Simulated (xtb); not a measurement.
**Run report: CH6Ge2O, geometry relaxation (part 1 of 3)**

- system: CH6Ge2O
- method: GFN2-xTB (xtb 6.7.1 later snapshot)

The geometry comes from this level: GFN2-xTB.

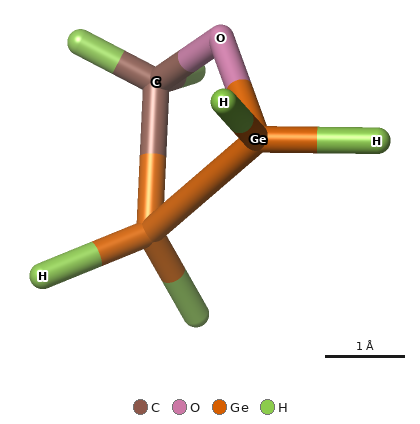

**Figure 1.** The starting structure (stick view, seen at a tilt). Sticks mark near contacts. Bond lengths as drawn: C–Ge 2.01 Å, C–H 1.10 Å, C–O 1.42 Å, Ge–Ge 2.43 Å, Ge–H 1.52 to 1.53 Å and Ge–O 1.82 Å.

## Summary

- outcome: converged
- electrons treated: 24
- total energy: −13.098918 hartree
- dispersion energy: −0.005962 hartree
- basis functions: 34
- HOMO: −10.83 eV
- LUMO: −5.98 eV
- dipole moment: 2.15 D
- hardware: 1 thread of Arm Neoverse V2, 128 GiB of memory available, shared host
- peak memory: 0.073 GiB

## The input (mol.xyz)
```
10

C     -0.75805000     0.77015000    -0.69642000
O     -0.85925000    -0.62156000    -0.93572000
Ge     0.29999000    -1.49593000     0.15621000
Ge     0.64946000     0.83141000     0.74225000
H     -0.47362000     1.28563000    -1.61985000
H     -1.73110000     1.16497000    -0.38545000
H      1.20307000    -2.34625000    -0.73986000
H     -0.51942000    -2.51486000     0.95485000
H      0.23387000     1.37646000     2.10460000
H      1.95505000     1.54999000     0.41940000
```

Launched with:
```bash
xtb mol.xyz --opt vtight --gfn 2 -c 0 -P 1 > xtb.out 2> xtb.err
```

## The program's output
```
* xtb version 6.7.1
   ID    Z sym.   atoms
    1    6 C      1
    2    8 O      2
    3   32 Ge     3, 4
    4    1 H      5-10

           -------------------------------------------------
          |                Calculation Setup                |
           -------------------------------------------------

          program call               : xtb mol.xyz --opt vtight --gfn 2 -c 0 -P 1
          coordinate file            : mol.xyz
          omp threads                :                     1

           -------------------------------------------------
          |                 G F N 2 - x T B                 |
           -------------------------------------------------

      * Hamiltonian:
        H0-scaling (s, p, d)           1.850000    2.230000    2.230000
        zeta-weighting                 0.500000
      * Dispersion:
        s8                             2.700000
        a1                             0.520000
        a2                             5.000000
        s9                             5.000000
      * Repulsion:
        kExp                           1.500000    1.000000
        rExp                           1.000000
      * Coulomb:
        alpha                          2.000000
        third order                    shell-resolved
        anisotropic                    true
        a3                             3.000000
        a5                             4.000000
        cn-shift                       1.200000
        cn-exp                         4.000000
        max-rad                        5.000000

          ...................................................
          :                      SETUP                      :
          :.................................................:
          :  # basis functions                  34          :
          :  # atomic orbitals                  32          :
          :  # shells                           16          :
          :  # electrons                        24          :
          :  max. iterations                   250          :
          :  Hamiltonian                  GFN2-xTB          :
          :  restarted?                      false          :
          :  GBSA solvation                  false          :
          :  PC potential                    false          :
          :  electronic temp.          300.0000000     K    :
          :  accuracy                    1.0000000          :
          :  -> integral cutoff          0.2500000E+02      :
          :  -> integral neglect         0.1000000E-07      :
          :  -> SCF convergence          0.1000000E-05 Eh   :
          :  -> wf. convergence          0.1000000E-03 e    :
          :  Broyden damping             0.4000000          :
          :  net charge                          0          :
          :  unpaired electrons                  0          :
          ...................................................

 iter      E             dE          RMSdq      gap      omega  full diag
   1    -13.0974075 -0.130974E+02  0.769E+00    4.15       0.0  T
   2    -13.1084244 -0.110169E-01  0.693E+00    5.10       1.0  T
   3    -13.1600560 -0.516315E-01  0.336E+00    4.84       1.0  T
   4    -13.1047459  0.553101E-01  0.416E+00    4.71       1.0  T
   5    -13.1668384 -0.620925E-01  0.668E-01    4.88       1.0  T
   6    -13.1677977 -0.959294E-03  0.253E-01    4.86       1.0  T
   7    -13.1678313 -0.335582E-04  0.846E-02    4.85       1.0  T
   8    -13.1678518 -0.205194E-04  0.336E-02    4.85       1.0  T
   9    -13.1678523 -0.518846E-06  0.225E-02    4.85       1.4  T
  10    -13.1678531 -0.846972E-06  0.289E-03    4.85      11.0  T
  11    -13.1678531 -0.136308E-07  0.971E-04    4.85      32.6  T
  12    -13.1678532 -0.104362E-08  0.330E-04    4.85      95.8  T

   *** convergence criteria satisfied after 12 iterations ***

         #    Occupation            Energy/Eh            Energy/eV
      -------------------------------------------------------------
         1        2.0000           -0.6802317             -18.5100
       ...           ...                  ...                  ...
         6        2.0000           -0.5178375             -14.0911
         7        2.0000           -0.4918702             -13.3845
         8        2.0000           -0.4560551             -12.4099
         9        2.0000           -0.4480600             -12.1923
        10        2.0000           -0.4065028             -11.0615
        11        2.0000           -0.4058550             -11.0439
        12        2.0000           -0.3981062             -10.8330 (HOMO)
        13                         -0.2199792              -5.9859 (LUMO)
        14                         -0.1721124              -4.6834
        15                         -0.1715136              -4.6671
        16                         -0.1383138              -3.7637
        17                         -0.0921563              -2.5077
       ...                                ...                  ...
        32                          1.4394181              39.1686
      -------------------------------------------------------------
                  HL-Gap            0.1781270 Eh            4.8471 eV
             Fermi-level           -0.3090427 Eh           -8.4095 eV

 SCC (total)                   0 d,  0 h,  0 min,  0.005 sec
 SCC setup                      ...        0 min,  0.000 sec (  1.114%)
 Dispersion                     ...        0 min,  0.000 sec (  0.778%)
 classical contributions        ...        0 min,  0.000 sec (  0.114%)
 integral evaluation            ...        0 min,  0.001 sec ( 13.614%)
 iterations                     ...        0 min,  0.003 sec ( 58.750%)
 molecular gradient             ...        0 min,  0.001 sec ( 24.249%)
 printout                       ...        0 min,  0.000 sec (  1.180%)

         :::::::::::::::::::::::::::::::::::::::::::::::::::::
         ::                     SUMMARY                     ::
         :::::::::::::::::::::::::::::::::::::::::::::::::::::
         :: total energy             -13.098916176851 Eh    ::
         :: gradient norm              0.000905322653 Eh/a0 ::
         :: HOMO-LUMO gap              4.847082109022 eV    ::
         ::.................................................::
         :: SCC energy               -13.167846543530 Eh    ::
         :: -> isotropic ES            0.018219705580 Eh    ::
         :: -> anisotropic ES         -0.000787451679 Eh    ::
         :: -> anisotropic XC          0.001453142206 Eh    ::
         :: -> dispersion             -0.005963066934 Eh    ::
         :: repulsion energy           0.068930366678 Eh    ::
         :: add. restraining           0.000000000000 Eh    ::
         :: total charge              -0.000000000000 e     ::
         :::::::::::::::::::::::::::::::::::::::::::::::::::::

      -----------------------------------------------------------
     |                   =====================                   |
     |                        A N C O P T                        |
     |                   =====================                   |
     |               Approximate Normal Coordinate               |
     |                Rational Function Optimizer                |
      -----------------------------------------------------------

          ...................................................
          :                      SETUP                      :
          :.................................................:
          :   optimization level         verytight          :
          :   max. optcycles                   200          :
          :   ANC micro-cycles                  20          :
          :   degrees of freedom                24          :
          :.................................................:
          :   RF solver                   davidson          :
          :   write xtbopt.log                true          :
          :   linear?                        false          :
          :   energy convergence         0.1000000E-06 Eh   :
          :   grad. convergence          0.2000000E-03 Eh/α :
          :   maximum RF displ.          1.0000000          :
          :   Hlow (freq-cutoff)         0.1000000E-01      :
          :   Hmax (freq-cutoff)         5.0000000          :
          :   S6 in model hess.         20.0000000          :
          ...................................................

generating ANC from exact Hessian ...
Using Lindh-Hessian (1995)
 Shifting diagonal of input Hessian by    8.6834310876213530E-003
 Lowest  eigenvalues of input Hessian
    0.000000    0.000000    0.000000    0.000000    0.000000    0.000000
    0.010000    0.010526    0.012085    0.013075    0.016181    0.018206
    0.020252    0.024390    0.027449    0.037792    0.057732    0.062041
 Highest eigenvalues
    0.432979    0.444095    0.790347    0.828019    1.045779    1.313025

........................................................................
.............................. CYCLE    1 ..............................
........................................................................

 iter      E             dE          RMSdq      gap      omega  full diag
   1    -13.1678532 -0.131679E+02  0.538E-05    4.85       0.0  T
   2    -13.1678532  0.320988E-11  0.420E-05    4.85     753.4  T
   3    -13.1678532 -0.410161E-11  0.320E-05    4.85     987.0  T
     SCC iter.                  ...        0 min,  0.001 sec
     gradient                   ...        0 min,  0.001 sec
 * total energy  :   -13.0989162 Eh     change       -0.1442579E-09 Eh
   gradient norm :     0.0009055 Eh/α   predicted     0.0000000E+00 (-100.00%)
   displ. norm   :     0.0137977 α      lambda       -0.4056974E-05
   maximum displ.:     0.0074480 α      in ANC's #11, #5, #6, ...

........................................................................
.............................. CYCLE    2 ..............................
........................................................................

 iter      E             dE          RMSdq      gap      omega  full diag
   1    -13.1677848 -0.131678E+02  0.444E-02    4.84       0.0  T
   2    -13.1677850 -0.207338E-06  0.260E-02    4.84       1.2  T
   3    -13.1677836  0.140664E-05  0.223E-02    4.84       1.4  T
   4    -13.1677850 -0.144722E-05  0.542E-03    4.84       5.8  T
   5    -13.1677851 -0.757866E-07  0.178E-03    4.84      17.8  T
   6    -13.1677851  0.386279E-08  0.179E-03    4.84      17.7  T
   7    -13.1677851 -0.714197E-08  0.351E-04    4.84      90.1  T
   8    -13.1677851 -0.219204E-09  0.404E-05    4.84     782.4  T
     SCC iter.                  ...        0 min,  0.002 sec
     gradient                   ...        0 min,  0.001 sec
 * total energy  :   -13.0989157 Eh     change        0.4339188E-06 Eh
   gradient norm :     0.0008848 Eh/α   predicted    -0.2028187E-05 (-567.41%)
   displ. norm   :     0.0083276 α      lambda       -0.3539993E-05
   maximum displ.:     0.0057001 α      in ANC's #11, #3, #2, ...

........................................................................
.............................. CYCLE    3 ..............................
........................................................................

 iter      E             dE          RMSdq      gap      omega  full diag
   1    -13.1678327 -0.131678E+02  0.361E-02    4.85       0.0  T
   2    -13.1678328 -0.116298E-06  0.230E-02    4.84       1.4  T
   3    -13.1678327  0.907492E-07  0.179E-02    4.85       1.8  T
   4    -13.1678328 -0.702177E-07  0.115E-02    4.85       2.7  T
   5    -13.1678332 -0.410744E-06  0.309E-03    4.85      10.2  T
   6    -13.1678332 -0.768397E-08  0.135E-03    4.85      23.5  T
   7    -13.1678332 -0.419176E-08  0.123E-04    4.85     256.2  T
   8    -13.1678332  0.240874E-11  0.103E-04    4.85     307.3  T
     SCC iter.                  ...        0 min,  0.002 sec
     gradient                   ...        0 min,  0.001 sec
 * total energy  :   -13.0989177 Eh     change       -0.1955802E-05 Eh
   gradient norm :     0.0004837 Eh/α   predicted    -0.1769934E-05 (  -9.50%)
   displ. norm   :     0.0093764 α      lambda       -0.1418412E-05
   maximum displ.:     0.0051325 α      in ANC's #3, #13, #7, ...

........................................................................
.............................. CYCLE    4 ..............................
........................................................................

 iter      E             dE          RMSdq      gap      omega  full diag
   1    -13.1678303 -0.131678E+02  0.364E-02    4.85       0.0  T
   2    -13.1678304 -0.127689E-06  0.226E-02    4.85       1.4  T
   3    -13.1678301  0.291753E-06  0.172E-02    4.85       1.8  T
   4    -13.1678303 -0.246376E-06  0.845E-03    4.85       3.7  T
   5    -13.1678306 -0.233619E-06  0.125E-03    4.85      25.2  T
   6    -13.1678306  0.215781E-09  0.109E-03    4.85      29.1  T
   7    -13.1678306 -0.185497E-08  0.112E-04    4.85     281.6  T
   8    -13.1678306 -0.138254E-10  0.754E-05    4.85     419.3  T
     SCC iter.                  ...        0 min,  0.002 sec
     gradient                   ...        0 min,  0.001 sec
 * total energy  :   -13.0989175 Eh     change        0.2168956E-06 Eh
   gradient norm :     0.0004686 Eh/α   predicted    -0.7095299E-06 (-427.13%)
   displ. norm   :     0.0058390 α      lambda       -0.1105361E-05
   maximum displ.:     0.0025389 α      in ANC's #3, #7, #2, ...

........................................................................
.............................. CYCLE    5 ..............................
........................................................................

 iter      E             dE          RMSdq      gap      omega  full diag
   1    -13.1678301 -0.131678E+02  0.207E-02    4.85       0.0  T
   2    -13.1678300  0.323502E-07  0.114E-02    4.85       2.8  T
   3    -13.1678294  0.664170E-06  0.164E-02    4.85       1.9  T
   4    -13.1678301 -0.748826E-06  0.366E-03    4.85       8.6  T
   5    -13.1678301 -0.197087E-07  0.141E-03    4.85      22.5  T
   6    -13.1678301 -0.222376E-08  0.718E-04    4.85      44.0  T
   7    -13.1678301 -0.997673E-09  0.140E-04    4.85     225.3  T
     SCC iter.                  ...        0 min,  0.001 sec
     gradient                   ...        0 min,  0.001 sec
 * total energy  :   -13.0989183 Eh     change       -0.7811518E-06 Eh
   gradient norm :     0.0001049 Eh/α   predicted    -0.5513527E-06 ( -29.42%)
   displ. norm   :     0.0029052 α      lambda       -0.9715021E-07
   maximum displ.:     0.0016035 α      in ANC's #6, #9, #2, ...

........................................................................
.............................. CYCLE    6 ..............................
........................................................................

 iter      E             dE          RMSdq      gap      omega  full diag
   1    -13.1678258 -0.131678E+02  0.116E-02    4.85       0.0  T
   2    -13.1678258  0.318631E-07  0.738E-03    4.85       4.3  T
   3    -13.1678257  0.548094E-07  0.766E-03    4.85       4.1  T
   4    -13.1678258 -0.914928E-07  0.332E-03    4.85       9.5  T
   5    -13.1678259 -0.340819E-07  0.129E-03    4.85      24.5  T
   6    -13.1678259 -0.282934E-08  0.620E-04    4.85      51.0  T
   7    -13.1678259 -0.656078E-09  0.187E-04    4.85     168.8  T
     SCC iter.                  ...        0 min,  0.001 sec
     gradient                   ...        0 min,  0.001 sec
 * total energy  :   -13.0989183 Eh     change        0.4408902E-08 Eh
   gradient norm :     0.0001035 Eh/α   predicted    -0.4819809E-07 (*******%)
   displ. norm   :     0.0014478 α      lambda       -0.6233375E-07
   maximum displ.:     0.0007048 α      in ANC's #6, #9, #5, ...

........................................................................
.............................. CYCLE    7 ..............................
........................................................................
```

Cost: the xtb run behind this (10 atoms in its input) took 0.05 s of wall time on one thread of Arm Neoverse V2. The machine was shared with other jobs, which can slow a run.
